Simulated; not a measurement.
# La2IClO2: complex band structure, part 2 of 3

Aim: relax a made-up compound, La2IClO2, and see how good a tunnel barrier it would be. It is built by putting I for Br in the La2BrClO2 structure of space group P4mm, with the volume rescaled by atomic radii. The parent structure comes from the Materials Project.

PBE DFT, plane waves, PAW files (the session's first sound run).

So far. Step 2 (Relaxing the new crystal): The largest force component on a free atom ends at 0.0062 eV/Å.

The structure was built from a prototype and need not be the compound's stable phase.

### Step 3. The bulk crystal and its band edges

The energy window and the wavevectors of the next steps follow from the band edges, so these are searched first, off the mesh as well.

input.yaml

```yaml
crystal:
  lattice:
    - [4.1130849647, 0.0, 0.0]
    - [0.0, 4.1130849647, 0.0]
    - [0.0, 0.0, 8.695361115]
  atoms:
    - { symbol: La, position: [0.0, 0.0, 0.127702353] }
    - { symbol: La, position: [0.5, 0.5, 0.8478486482] }
    - { symbol: I, position: [0.5, 0.5, 0.3527505479] }
    - { symbol: Cl, position: [0.0, 0.0, 0.6908608981] }
    - { symbol: O, position: [0.5, 0.0, 0.9904187764] }
    - { symbol: O, position: [0.0, 0.5, 0.9904187764] }
kpoints:
  mp_grid: { grid: [6, 6, 4] }
  band_path: { path: [VBM, CBM], npoints: 30 }
scf:
  occupations: { method: fixed }
hamiltonian:
  xc: pbe
output:
  eigenvalues: true
  write_potential: true
  write_density: true
  volumetric_format: npy
  elf: true
```

On the command line:

```console
> dft run input.yaml --threads 2 --pin off --max-ram 4096MiB --backend cpu --events-out ev --progress --plain --runs-dir out
```

Numbers of over 12 decimals in the logs are rounded to 6 here.

Log:

```text
[...]
Crystal: 6 atoms, lattice volume = 147.103 Å³
Basis set: ecut = 420 eV, 2869 PW (Γ)
Bands: 35, of which v1, the nominal top of the filled ones, is band 29 counted from 1 (28 counted from 0)
Symmetry: 8 space group operations
[...]
k-points: 30 of 144 (time reversal used)
[...]
SCF iter   1: F=—  HF=-22240.246517 eV  |F-HF|=—  |Δ(HF+E_count)|=         —  Δρ=1.95e-3  dr2=4.34e-3  ethr=1.77e-3  ⟨swp⟩=5.7  Hψ=4010  notcnv=0  defer=55
[...]
SCF iter   8: F=-22240.247305 eV  HF=-22240.247305 eV  |F-HF|=1.23e-9  |Δ(HF+E_count)|=   3.29e-8  Δρ=1.34e-6  dr2=4.68e-9  ethr=1.72e-10  ⟨swp⟩=14.9  Hψ=4894  notcnv=0
SCF 1 converged in 8 iterations: F = -22240.247305 eV  dr2 = 4.68e-9
[...]
NSCF: frozen V_eff on 40 k-points
[...]
SCF converged after 8 iterations
Free energy (F): -22240.247305 eV
[...]
Internal energy: -22240.247305 eV  (E = F + TS)
E sigma→0 (E₀):  -22240.247305 eV
Fermi energy:    6.964520 eV
[...]
--- Band table (eV; the first three rows and the last of 30) ---
  k-point 0: bands = [... 25 lower, 5.7906, 6.5435, 6.9645, 6.9645, 10.3504, 10.7797, 10.9079, 11.0132, ... 2 higher]
  k-point 1: bands = [... 25 lower, 5.8306, 6.3090, 6.9381, 6.9381, 10.3760, 10.7622, 10.9080, 10.9987, ... 2 higher]
  k-point 2: bands = [... 25 lower, 5.8704, 5.9035, 6.9103, 6.9103, 10.4046, 10.7418, 10.9080, 10.9944, ... 2 higher]
  k-point 29: bands = [... 25 lower, 5.7061, 5.7433, 5.7433, 6.2639, 10.9488, 10.9774, 10.9774, 11.0347, ... 2 higher]
```

The job ended after 7.7 s (2 threads of AMD EPYC 9R45, shared host; peak memory 0.54 GiB).

In the SCF lines HF is the Harris–Foulkes energy and dr2 the Hartree energy of the density residual, in eV; the loop may stop once dr2 is under the threshold and the program's other checks hold. Hψ counts applications of the Hamiltonian.

This step gave:

| Property | Result |
| --- | --- |
| free energy | -22240.2473 eV |
| Fermi energy | 6.965 eV |
| gap on the k-mesh | 3.386 eV |
| gap on path | 3.386 eV, by band count; negative where bands overlap |
| direct gap on path | 3.386 eV |
| edge places on path | 0, 0 1/A along the path |

Levels at VBM (eV): -3.35, -2.81, -2.66, -2.66, -2.17, -2.00, -2.00, -1.17, -1.17, -0.42, 0.00, 0.00, 3.39, 3.82, 3.94, 4.05, 4.08, 4.11.

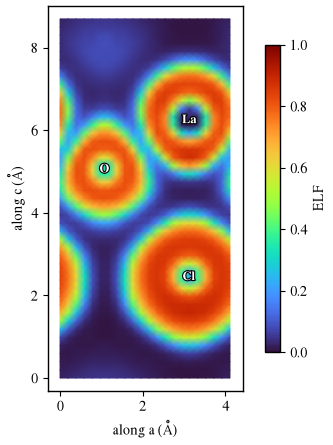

ELF in the ac plane at fractional y = 0.000, with atoms of La and Cl and O within 0.2 Å of it. It is the smooth field of the valence electrons, not physical close to the nuclei. The map starts off the cell's origin, so that atoms lie inside it.

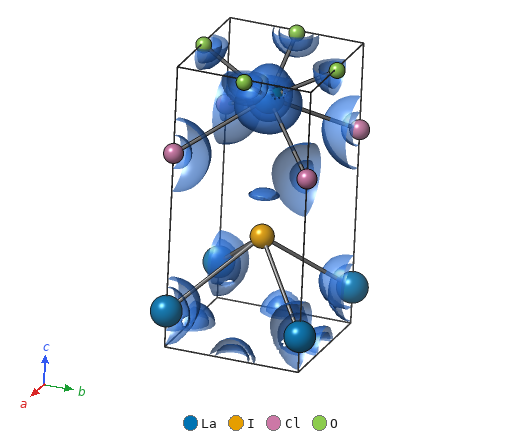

Surface of ELF = 0.81.

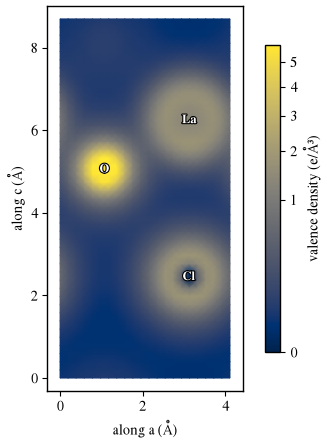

Valence density in the ac plane at fractional y = 0.000, with atoms of La and Cl and O within 0.2 Å of it. It is the smooth field of the valence electrons, not physical close to the nuclei. The map starts off the cell's origin, so that atoms lie inside it. The colour scale is stretched toward low values.

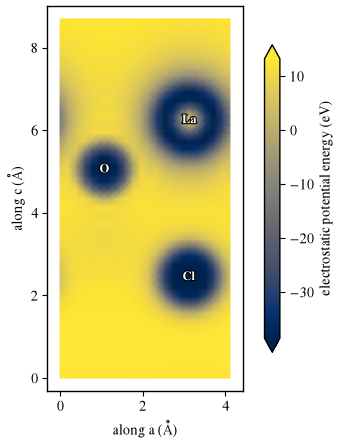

Electrostatic potential energy in the ac plane at fractional y = 0.000, with atoms of La and Cl and O within 0.2 Å of it. With pseudopotentials it is smooth inside the atoms' cores, unlike the true potential. The map starts off the cell's origin, so that atoms lie inside it.

The searched edges give 3.39 eV, as on the mesh.

### Step 4. Complex bands, plane (001), k-mesh 6×6×4

This step: PBE DFT, plane waves, PAW files; complex bands by layer matching along the plane's normal.

The same crystal is laid in a cell whose first two vectors span the (001) plane (indices of the standard conventional cell, whose axes can be ordered otherwise than in the bulk input). At fixed energy and wavevector in the plane the solver finds all kz, real and complex. A few wavevectors are listed, (0, 0) and (0.5, 0) in units of the plane's reciprocal vectors; the slowest state needn't be among them.

input.yaml: that of step 3 with these lines changed.

```diff
@@ -2,4 +2,4 @@
   lattice:
-    - [4.1130849647, 0.0, 0.0]
-    - [0.0, 4.1130849647, 0.0]
+    - [4.113084965, 0.0, 0.0]
+    - [0.0, 4.113084965, 0.0]
     - [0.0, 0.0, 8.695361115]
@@ -14,3 +14,2 @@
   mp_grid: { grid: [6, 6, 4] }
-  band_path: { path: [VBM, CBM], npoints: 30 }
 scf:
@@ -21,5 +20,6 @@
   eigenvalues: true
-  write_potential: true
-  write_density: true
-  volumetric_format: npy
-  elf: true
+  transmission:
+    leads: [[0, 0]]
+    kpoints: [[0.0, 0.0], [0.5, 0.0]]
+    e_range: [-1.0, 4.39]
+    de: 0.13
```

Log:

```text
[...]
Crystal: 6 atoms, lattice volume = 147.103 Å³
Basis set: ecut = 420 eV, 2869 PW (Γ)
Bands: 35, of which v1, the nominal top of the filled ones, is band 29 counted from 1 (28 counted from 0)
Symmetry: 8 space group operations
[...]
k-points: 30 of 144 (time reversal used)
[...]
SCF iter   1: F=—  HF=-22240.246517 eV  |F-HF|=—  |Δ(HF+E_count)|=         —  Δρ=1.95e-3  dr2=4.34e-3  ethr=1.77e-3  ⟨swp⟩=5.7  Hψ=4010  notcnv=0  defer=55
[...]
SCF iter   8: F=-22240.247305 eV  HF=-22240.247305 eV  |F-HF|=1.20e-9  |Δ(HF+E_count)|=   3.30e-8  Δρ=1.35e-6  dr2=4.71e-9  ethr=1.72e-10  ⟨swp⟩=14.9  Hψ=4871  notcnv=0
SCF 1 converged in 8 iterations: F = -22240.247305 eV  dr2 = 4.71e-9
[...]
transmission: 11 of 22 steps passed
transmission: 22 of 22 steps passed
SCF converged after 8 iterations
Free energy (F): -22240.247305 eV
[...]
Internal energy: -22240.247305 eV  (E = F + TS)
E sigma→0 (E₀):  -22240.247305 eV
Fermi energy:    6.964520 eV
[...]
--- Band table (eV; the first three rows and the last of 30) ---
  k-point 0: bands = [... 25 lower, 5.7906, 6.5435, 6.9645, 6.9645, 10.3504, 10.7797, 10.9079, 11.0132, ... 2 higher]
  k-point 1: bands = [... 25 lower, 5.8306, 6.3090, 6.9381, 6.9381, 10.3760, 10.7622, 10.9080, 10.9987, ... 2 higher]
  k-point 2: bands = [... 25 lower, 5.8704, 5.9035, 6.9103, 6.9103, 10.4046, 10.7418, 10.9080, 10.9944, ... 2 higher]
  k-point 29: bands = [... 25 lower, 5.7061, 5.7433, 5.7433, 6.2639, 10.9488, 10.9774, 10.9774, 11.0347, ... 2 higher]
--- Transmission ---
  basis      : 145 plane waves across, 11 finite elements along
  points     : 2, as listed
  energies   : 42 from -1.000000 to 4.330000 eV about the Fermi level, 0.130000 eV apart; the leads are filled to 1.692922 eV, and channels, transmission and decay are at 1.730000 eV
  crystal 0  : Cl1La2O2I1, at the sites [0, 0], period 8.6954 Å: whole cells are its period
    offset         : up to 0.0000 Å between an atom of the period and one for which it stands
    channels       : 0.000000e0 a spin
    conductance    : none, the energies end too early or step too widely for 300 K: set another output.transmission.e_range or a lower de, or, where they end at an eighth of basis.ecutwfc, a higher one
    slowest decay  : 0.3538 /Å at (0.0000, 0.0000)
```

The job ended after 6 s (2 threads; peak memory 0.67 GiB).

Numbers from this step:

```
level to which the leads are filled                       : 1.693 eV from the Fermi level
decay constant at the filling level, zone centre          : 0.3538 Å⁻¹
decay constant at the filling level, slowest listed point : 0.3538 Å⁻¹
```

K parallel (0, 0); values up to 1.5 1/Å, a degenerate pair printed once or twice; energies at which all values exceed this have no row. Table of Im kz of the slowest decaying states by energy, zero at the highest filled level on the SCF mesh:

```
energy (eV)  decay 1 (Å⁻¹)  decay 2 (Å⁻¹)  decay 3 (Å⁻¹)  decay 4 (Å⁻¹)
     -1.000          0.214          0.930           1.08           1.10
     -0.480          0.337          0.910          0.980           1.09
      0.040          0.185          0.224          0.881          0.888
      0.560          0.299          0.477          0.817          0.843
      0.950          0.329          0.550          0.769          0.809
      1.470          0.350          0.607          0.708          0.755
      1.990          0.354          0.637          0.647          0.687
      2.510          0.342          0.584          0.596          0.647
      3.030          0.315          0.446          0.515          0.636
      3.550          0.226          0.263          0.436          0.589
      3.940          0.177          0.377          0.391          0.473
```

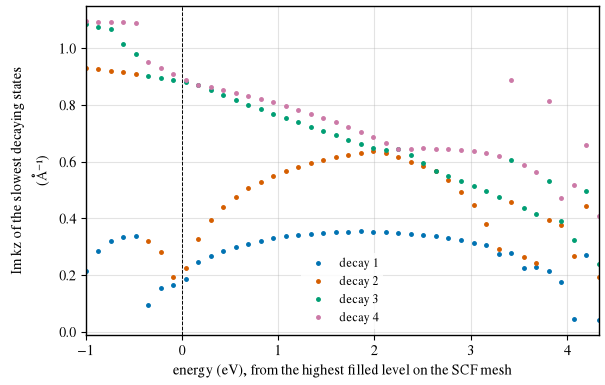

Im kz of the slowest decaying states against energy.

K parallel (0.5, 0); values up to 1.5 1/Å, a degenerate pair printed once or twice; energies at which all values exceed this have no row. Table of Im kz of the slowest decaying states by energy, zero at the highest filled level on the SCF mesh:

```
energy (eV)  decay 1 (Å⁻¹)  decay 2 (Å⁻¹)  decay 3 (Å⁻¹)  decay 4 (Å⁻¹)
     -1.000          0.217          0.264          0.625          0.670
     -0.480          0.367          0.406          0.535          0.738
      0.040          0.390          0.470          0.523          0.772
      0.560          0.512          0.569          0.689          0.787
      0.950          0.536          0.610          0.693          0.791
      1.470          0.566          0.633          0.688          0.769
      1.990          0.591          0.617          0.636          0.678
      2.510          0.510          0.618          0.625          0.753
      3.030          0.439          0.575          0.599          0.723
      3.550          0.348          0.510          0.548          0.679
      3.940          0.171          0.433          0.632          0.700
```

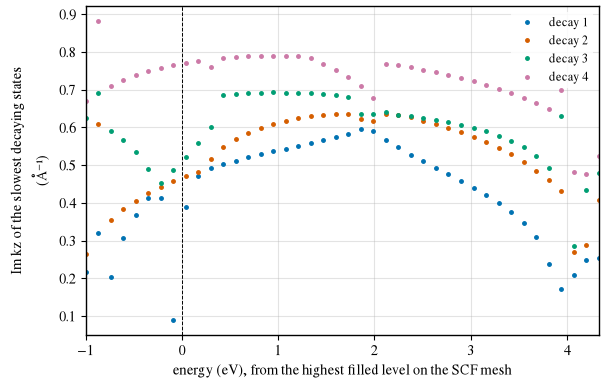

Im kz of the slowest decaying states against energy.

At the listed wavevectors the last open channel is at -0.48 eV and the next at +3.42 eV on the grid, wider than the gap, since narrow bands can fall between grid energies. At +1.73 eV, the grid energy nearest the filling level (the middle of the gap on the SCF mesh), the slowest state at the listed wavevectors decays with κ = 0.354 Å⁻¹, its amplitude falling by e over 2.8 Å. Through 1 nm of this crystal that state's transmission falls by exp(−2 × 0.354 Å⁻¹ × 10 Å) = 8.5e-4.

### Step 5. Complex bands, plane (100), k-mesh 6×4×6

The same for the (100) plane, at (0, 0) and (0.5, 0), to see how the decay depends on direction.

input.yaml

```yaml
crystal:
  lattice:
    - [4.113084965, 0.0, 0.0]
    - [0.0, 8.695361115, 0.0]
    - [0.0, 0.0, 4.113084965]
  atoms:
    - { symbol: La, position: [0.0, 0.127702353, 0.0] }
    - { symbol: La, position: [0.5, 0.8478486482, 0.5] }
    - { symbol: I, position: [0.5, 0.3527505479, 0.5] }
    - { symbol: Cl, position: [0.0, 0.6908608981, 0.0] }
    - { symbol: O, position: [0.0, 0.9904187764, 0.5] }
    - { symbol: O, position: [0.5, 0.9904187764, 0.0] }
kpoints:
  mp_grid: { grid: [6, 4, 6] }
scf:
  occupations: { method: fixed }
hamiltonian:
  xc: pbe
output:
  eigenvalues: true
  transmission:
    leads: [[0, 0]]
    kpoints: [[0.0, 0.0], [0.5, 0.0]]
    e_range: [-1.0, 4.39]
    de: 0.09
```

Log:

```text
[...]
Crystal: 6 atoms, lattice volume = 147.103 Å³
Basis set: ecut = 420 eV, 2869 PW (Γ)
Bands: 35, of which v1, the nominal top of the filled ones, is band 29 counted from 1 (28 counted from 0)
Symmetry: 8 space group operations
[...]
k-points: 30 of 144 (time reversal used)
[...]
SCF iter   1: F=—  HF=-22240.245671 eV  |F-HF|=—  |Δ(HF+E_count)|=         —  Δρ=1.95e-3  dr2=4.36e-3  ethr=1.77e-3  ⟨swp⟩=5.6  Hψ=4031  notcnv=0  defer=55
[...]
SCF iter   7: F=-22240.247305 eV  HF=-22240.247305 eV  |F-HF|=4.71e-9  |Δ(HF+E_count)|=   6.53e-7  Δρ=6.11e-6  dr2=9.46e-8  ethr=1.72e-10  ⟨swp⟩=13.7  Hψ=5520  notcnv=0
SCF 1 converged in 7 iterations: F = -22240.247305 eV  dr2 = 9.46e-8
[...]
transmission: 6 of 12 steps passed
transmission: 12 of 12 steps passed
SCF converged after 7 iterations
Free energy (F): -22240.247305 eV
[...]
Internal energy: -22240.247305 eV  (E = F + TS)
E sigma→0 (E₀):  -22240.247305 eV
Fermi energy:    6.964589 eV
[...]
--- Band table (eV; the first three rows and the last of 30) ---
  k-point 0: bands = [... 25 lower, 5.7906, 6.5435, 6.9646, 6.9646, 10.3504, 10.7797, 10.9080, 11.0132, ... 2 higher]
  k-point 1: bands = [... 25 lower, 5.7964, 6.2823, 6.4466, 6.9481, 10.5743, 10.8878, 10.9669, 11.0014, ... 2 higher]
  k-point 2: bands = [... 25 lower, 5.4233, 5.9693, 6.2384, 6.9052, 10.8142, 10.9237, 10.9920, 11.0377, ... 2 higher]
  k-point 29: bands = [... 25 lower, 5.7061, 5.7433, 5.7433, 6.2640, 10.9489, 10.9774, 10.9774, 11.0347, ... 2 higher]
--- Transmission ---
  basis      : 309 plane waves across, 6 finite elements along
  points     : 2, as listed
[...]
crystal 0  : La2Cl1O2I1, at the sites [0, 0], period 4.1131 Å: whole cells are its period
[...]
channels       : 0.000000e0 a spin
[...]
slowest decay  : 0.2623 /Å at (0.0000, 0.0000)
```

The job ended after 29 s (2 threads; peak memory 1.3 GiB).

This step gave:

* decay constant at the filling level, zone centre: 0.2623 Å⁻¹
* decay constant at the filling level, slowest listed point: 0.2623 Å⁻¹

K parallel (0, 0); values up to 1.5 1/Å, a degenerate pair printed once or twice; energies at which all values exceed this have no row. The Im kz of the slowest decaying states by energy, zero at the highest filled level on the SCF mesh:

```
energy (eV)  decay 1 (Å⁻¹)  decay 2 (Å⁻¹)  decay 3 (Å⁻¹)  decay 4 (Å⁻¹)
     -1.000         0.0764          0.217          0.265          0.545
     -0.460          0.247          0.338          0.461          0.516
     -0.010          0.337          0.381          0.532          0.572
      0.530          0.182          0.396          0.407          0.541
      0.980          0.229          0.415          0.426          0.562
      1.520          0.257          0.411          0.445          0.561
      1.970          0.266          0.397          0.449          0.524
      2.510          0.260          0.362          0.443          0.470
      2.960          0.229          0.312          0.414          0.430
      3.500          0.233          0.327          0.395          0.431
      4.040         0.0638          0.102          0.250          0.285
```

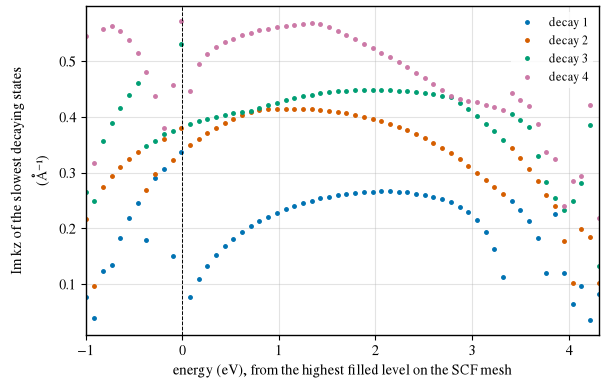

Im kz of the slowest decaying states against energy.

K parallel (0.5, 0); values up to 1.5 1/Å, a degenerate pair printed once or twice; energies at which all values exceed this have no row. The Im kz of the slowest decaying states by energy, zero at the highest filled level on the SCF mesh:

```
energy (eV)  decay 1 (Å⁻¹)  decay 2 (Å⁻¹)  decay 3 (Å⁻¹)  decay 4 (Å⁻¹)
     -1.000         0.0822          0.265          0.331          0.348
     -0.460          0.311          0.349          0.483          0.525
     -0.010         0.0899          0.381          0.440          0.535
      0.530          0.230          0.430          0.499          0.571
      0.980          0.278          0.454          0.530          0.588
      1.520          0.310          0.466          0.553          0.593
      1.970          0.322          0.463          0.563          0.586
      2.510          0.323          0.444          0.565          0.565
      2.960          0.311          0.415          0.538          0.548
      3.500          0.273          0.355          0.462          0.496
      4.040         0.0921          0.189          0.207          0.324
```

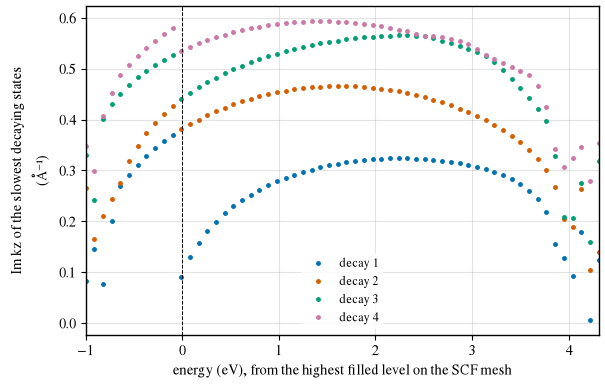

Im kz of the slowest decaying states, plotted against energy.

At the listed wavevectors the last open channel is at -0.01 eV and the next at +3.41 eV on the grid. At +1.70 eV, the grid energy nearest the filling level (the middle of the gap on the SCF mesh), the slowest state at the listed wavevectors decays with κ = 0.262 Å⁻¹, its amplitude falling by e over 3.8 Å; the first such run, plane (001), gave 0.354 Å⁻¹.

### Step 6. Band edges at another level, cutoff 500 eV

This step: r2SCAN DFT, plane waves, PAW files.

The edges again with r2SCAN, at the same atoms. Against that run the cutoff is 500 eV against 420.

input.yaml

```yaml
crystal:
  lattice:
    - [4.1130849647, 0.0, 0.0]
    - [0.0, 4.1130849647, 0.0]
    - [0.0, 0.0, 8.695361115]
  atoms:
    - { symbol: La, position: [0.0, 0.0, 0.127702353] }
    - { symbol: La, position: [0.5, 0.5, 0.8478486482] }
    - { symbol: I, position: [0.5, 0.5, 0.3527505479] }
    - { symbol: Cl, position: [0.0, 0.0, 0.6908608981] }
    - { symbol: O, position: [0.5, 0.0, 0.9904187764] }
    - { symbol: O, position: [0.0, 0.5, 0.9904187764] }
kpoints:
  mp_grid: { grid: [6, 6, 4] }
  band_path: { path: [VBM, CBM], npoints: 30 }
scf:
  occupations: { method: fixed }
hamiltonian:
  xc: r2scan
output:
  eigenvalues: true
```

Log:

```text
[...]
Crystal: 6 atoms, lattice volume = 147.103 Å³
Basis set: ecut = 500 eV, 3767 PW (Γ), exchange–correlation on 120×120×256 points (64 copies of the dense FFT grid, shifted against one another)
Bands: 35, of which v1, the nominal top of the filled ones, is band 29 counted from 1 (28 counted from 0)
Symmetry: 8 space group operations
[...]
k-points: 30 of 144 (time reversal used)
[...]
SCF iter   1: F=—  HF=-22292.351289 eV  |F-HF|=—  |Δ(HF+E_count)|=         —  Δρ=9.33e-3  dr2=1.79e-1  dr2_τ=1.51e-1  ethr=1.77e-3  ⟨swp⟩=7.4  Hψ=4206  notcnv=0  defer=80
[...]
SCF iter   8: F=-22292.453853 eV  HF=-22292.453853 eV  |F-HF|=3.78e-10  |Δ(HF+E_count)|=   3.88e-9  Δρ=1.71e-6  dr2=5.05e-9  dr2_τ=1.56e-10  ethr=1.72e-10  ⟨swp⟩=3.4  Hψ=2560  notcnv=0
SCF 1 converged in 8 iterations: F = -22292.453853 eV  dr2 = 5.05e-9
[...]
SCF converged after 8 iterations
Free energy (F): -22292.453853 eV
[...]
Internal energy: -22292.453853 eV  (E = F + TS)
E sigma→0 (E₀):  -22292.453853 eV
Fermi energy:    6.685751 eV
[...]
--- Band table (eV; the first three rows and the last of 30) ---
  k-point 0: bands = [... 25 lower, 5.4804, 6.2451, 6.6858, 6.6858, 10.6021, 11.0951, 11.2567, 11.2846, ... 2 higher]
  k-point 1: bands = [... 25 lower, 5.5203, 6.0165, 6.6596, 6.6596, 10.6317, 11.0737, 11.2846, 11.2911, ... 2 higher]
  k-point 2: bands = [... 25 lower, 5.5602, 5.6224, 6.6321, 6.6321, 10.6649, 11.0486, 11.2847, 11.3053, ... 2 higher]
  k-point 29: bands = [... 25 lower, 5.3922, 5.4526, 5.4526, 5.9746, 11.2964, 11.3443, 11.3443, 11.4026, ... 2 higher]
```

It took 14 s on 2 threads; peak memory 0.7 GiB.

Numbers from this step:

- free energy: -22292.4539 eV
- Fermi energy: 6.686 eV
- gap on the k-mesh: 3.916 eV
- gap on path: 3.916 eV, by band count; negative where bands overlap
- direct gap on path: 3.916 eV

Levels at VBM (eV): -3.37, -2.86, -2.70, -2.70, -2.22, -2.07, -2.07, -1.21, -1.21, -0.44, 0.00, 0.00, 3.92, 4.41, 4.57, 4.60, 4.73, 4.75.

The searched edges give 3.92 eV, as on the mesh.

For the gap on the k-mesh, step 3 gave 3.39 eV; this run, with r2SCAN and cutoff 500 eV, gives 3.92 eV.

(Continued in part 3 of 3.)

[Logs are printed without paths, hosts, clocks, repeated set-up lines and the standing remarks that a program may print on its own settings, such as how far it seeks lower states.]

[Hosts, paths, dates, database ids (printed as entryN), source tags and the programs' standing remarks are cut or masked in the printed files.]
